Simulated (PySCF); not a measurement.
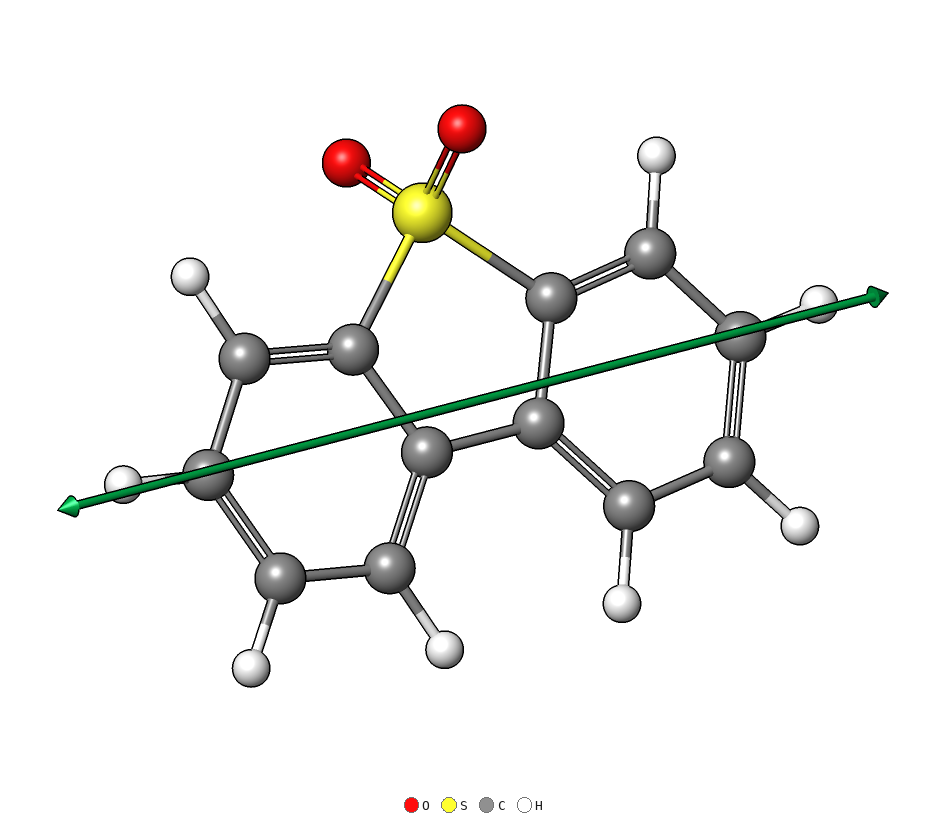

The double arrow shows the direction of the transition dipole to excited singlet state 5 (its length means nothing). The computed structure is the end point of a GFN2-xTB optimisation. No frequency run is at hand to confirm it as a minimum. Method: TDDFT ωB97X-D/def2-SVP, vertical, gas phase, core orbitals frozen in the response, virtual orbitals cut by energy (PySCF 2.14.0).

Where does the transition lie, and how strong is it?

Answer. 5.84 eV (212 nm), oscillator strength 0.44, mainly HOMO−2 → LUMO (weight 0.59); transition dipole 4.44 D.

The TDDFT wB97X-D/def2-SVP run behind this (23 atoms in its input) took 59 s of wall time on one thread of Arm Neoverse N1, with a peak memory of 0.63 GiB. The host was shared, so the time is rough.
